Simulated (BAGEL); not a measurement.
# [BF4]− (SMILES F[B-](F)(F)F) at RI-MP2/def2-SVPD (density fitting with qzvpp-jkfit)

What is the energy change on altering one bond length of [BF4]− at RI-MP2/def2-SVPD (density fitting with qzvpp-jkfit)? 

The calculation is run with BAGEL 1.2.2.

3 further runs of the same task are left out: 1 that didn't finish, 2 set aside as unsound or not needed.

### Step 1. The system as given

[BF4]− has 5 atoms, charge -1, and is taken as a singlet. SMILES: `F[B-](F)(F)F`. The coordinates come from a GFN2-xTB relaxation.

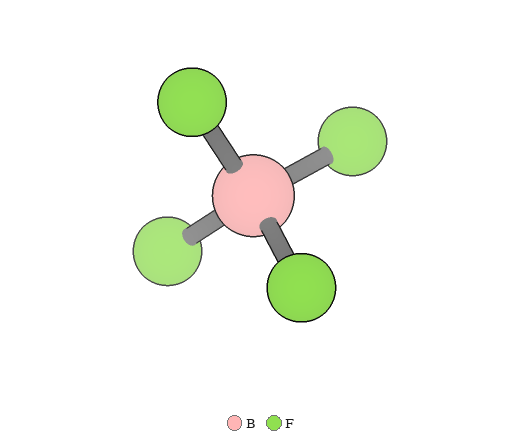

The structure, seen from a chosen angle (boron pink, fluorine green).

### Step 2. A single-point energy at RI-MP2/def2-SVPD (density fitting with qzvpp-jkfit)

File input.json:

```json
{ "bagel" : [

{
  "title" : "molecule",
  "basis" : "def2-svpd.json",
  "df_basis" : "qzvpp-jkfit",
  "angstrom" : true,
  "geometry" : [
    { "atom" : "B", "xyz" : [       0.000220,      -0.000290,      -0.000010 ] },
    { "atom" : "F", "xyz" : [       0.010510,      -0.018630,       1.389730 ] },
    { "atom" : "F", "xyz" : [       1.306820,       0.011170,      -0.473790 ] },
    { "atom" : "F", "xyz" : [      -0.662480,       1.138520,      -0.442770 ] },
    { "atom" : "F", "xyz" : [      -0.655070,      -1.130770,      -0.473170 ] }
  ]
},

{ "title" : "hf", "charge" : -1 },

{ "title" : "mp2", "charge" : -1, "ncore" : 5 }

]}
```

The basis set def2-SVPD is read from a file made from the Basis Set Exchange's data (not shown).

Command:

```console
$ BAGEL_NUM_THREADS=1 BAGEL input.json > input.out
```

What it wrote:

```text
* using 1 threads per process

  ===============================================================
  ===============================================================

  *** Geometry ***

  { "atom" : "B", "xyz" : [      0.000416,     -0.000548,     -0.000019 ] },
  { "atom" : "F", "xyz" : [      0.019861,     -0.035206,      2.626209 ] },
  { "atom" : "F", "xyz" : [      2.469532,      0.021108,     -0.895333 ] },
  { "atom" : "F", "xyz" : [     -1.251906,      2.151491,     -0.836714 ] },
  { "atom" : "F", "xyz" : [     -1.237903,     -2.136846,     -0.894162 ] },

  Number of auxiliary basis functions:      383

  Since a DF basis is specified, we compute 2- and 3-index integrals:
    o Being stored without compression. Storage requirement is 0.038 GB

  Number of basis functions:      112
  Number of electrons      :       41

    * METHOD: MOLECULE                             0.16

  *** RHF ***

  === Nuclear Repulsion ===
   181.8453382141

      * DIIS with orbital gradients will be used.

  === RHF iteration (def2-svpd.json) ===
      0       -421.92037062          0.02609272           0.06
      1       -422.26086284          0.01763790           0.06
      2       -422.42267502          0.00127803           0.06
      3       -422.42366790          0.00015098           0.06
      4       -422.42368131          0.00002953           0.06
      5       -422.42368226          0.00000555           0.06
      6       -422.42368229          0.00000106           0.06
      7       -422.42368230          0.00000023           0.06
      8       -422.42368230          0.00000008           0.06
      9       -422.42368230          0.00000001           0.06
     10       -422.42368230          0.00000000           0.06
    * SCF iteration converged.

    * Permanent dipole moment:
           (   -0.000647,     0.001196,     0.000069) a.u.

    * METHOD: HF                                   0.76

  *** RHF ***

  === Nuclear Repulsion ===
   181.8453382141

      * DIIS with orbital gradients will be used.

  === RHF iteration (def2-svpd.json) ===
      0       -422.42368230          0.00000000           0.06
    * SCF iteration converged.

    * Permanent dipole moment:
           (   -0.000647,     0.001196,     0.000069) a.u.

  === DF-MP2 calculation ===

    * freezing 5 orbitals
    * 3-index integral transformation done
    * assembly done

      MP2 correlation energy:   -0.8757487968      0.07

      MP2 total energy:       -423.2994310923

    * METHOD: MP2                                  0.19

  ===============================================================
```

Wall time 1.2 s (1 thread of Arm Neoverse V1, shared host); peak memory 0.12 GiB.

### Step 3. The distorted shape at the same level

File input.json:

```json
{ "bagel" : [

{
  "title" : "molecule",
  "basis" : "def2-svpd.json",
  "df_basis" : "qzvpp-jkfit",
  "angstrom" : "true",
  "geometry" : [
    { "atom" : "B", "xyz" : [    0.199031,   -0.341935,    0.132819 ] },
    { "atom" : "F", "xyz" : [    0.209321,   -0.360275,    1.522559 ] },
    { "atom" : "F", "xyz" : [    1.505631,   -0.330475,   -0.340961 ] },
    { "atom" : "F", "xyz" : [   -0.662480,    1.138520,   -0.442770 ] },
    { "atom" : "F", "xyz" : [   -0.456259,   -1.472415,   -0.340341 ] }
  ]
},
{
  "title" : "hf",
  "charge" : -1
},
{
  "title" : "mp2",
  "charge" : -1,
  "ncore" : 5
}

]}
```

The basis set def2-SVPD is read from a file made from the Basis Set Exchange's data (not shown).

Command:

```console
$ BAGEL_NUM_THREADS=1 BAGEL input.json > input.out
```

What it wrote:

```text
* using 1 threads per process

  ===============================================================
  ===============================================================

  *** Geometry ***

  { "atom" : "B", "xyz" : [      0.376114,     -0.646164,      0.250992 ] },
  { "atom" : "F", "xyz" : [      0.395559,     -0.680821,      2.877220 ] },
  { "atom" : "F", "xyz" : [      2.845230,     -0.624507,     -0.644323 ] },
  { "atom" : "F", "xyz" : [     -1.251906,      2.151491,     -0.836714 ] },
  { "atom" : "F", "xyz" : [     -0.862205,     -2.782461,     -0.643151 ] },

  Number of auxiliary basis functions:      383

  Since a DF basis is specified, we compute 2- and 3-index integrals:
    o Being stored without compression. Storage requirement is 0.038 GB

  Number of basis functions:      112
  Number of electrons      :       41

    * METHOD: MOLECULE                             0.16

  *** RHF ***

  === Nuclear Repulsion ===
   170.2920949672

      * DIIS with orbital gradients will be used.

  === RHF iteration (def2-svpd.json) ===
      0       -421.83122774          0.02741358           0.06
      1       -422.15763176          0.02039175           0.06
      2       -422.37596782          0.00163740           0.06
      3       -422.37722307          0.00076663           0.06
      4       -422.37760567          0.00008757           0.06
      5       -422.37761131          0.00001964           0.06
      6       -422.37761183          0.00000755           0.06
      7       -422.37761191          0.00000173           0.06
      8       -422.37761192          0.00000058           0.06
      9       -422.37761192          0.00000025           0.06
     10       -422.37761192          0.00000008           0.06
     11       -422.37761192          0.00000003           0.06
     12       -422.37761192          0.00000000           0.06
    * SCF iteration converged.

    * Permanent dipole moment:
           (   -0.385819,     0.663068,    -0.257316) a.u.

    * METHOD: HF                                   0.88

  *** RHF ***

  === Nuclear Repulsion ===
   170.2920949672

      * DIIS with orbital gradients will be used.

  === RHF iteration (def2-svpd.json) ===
      0       -422.37761192          0.00000000           0.06
    * SCF iteration converged.

    * Permanent dipole moment:
           (   -0.385819,     0.663068,    -0.257316) a.u.

  === DF-MP2 calculation ===

    * freezing 5 orbitals
    * 3-index integral transformation done
    * assembly done

      MP2 correlation energy:   -0.8885292890      0.07

      MP2 total energy:       -423.2661412081

    * METHOD: MP2                                  0.20

  ===============================================================
```

It took 1.4 s on 1 thread of Arm Neoverse V1, shared host; peak memory 0.12 GiB.

### Step 4. What came out

At RI-MP2/def2-SVPD (density fitting with qzvpp-jkfit), 5 core orbitals frozen:

| quantity | value |
| --- | --- |
| first shape: total energy | -423.29943 Eh |
| first shape: correlation energy (5 core orbitals frozen) | -875.7 mEh |
| distorted shape: total energy | -423.26614 Eh |
| distorted shape: correlation energy (5 core orbitals frozen) | -888.5 mEh |
| energy change with the B1–F4 bond stretched from 1.390 to 1.807 Å | 0.906 eV |

**Reading.** With the B1–F4 bond stretched from 1.390 to 1.807 Å the energy rises by 0.91 eV (20.9 kcal/mol). The first shape isn't relaxed at this level, so the change isn't measured from a minimum.
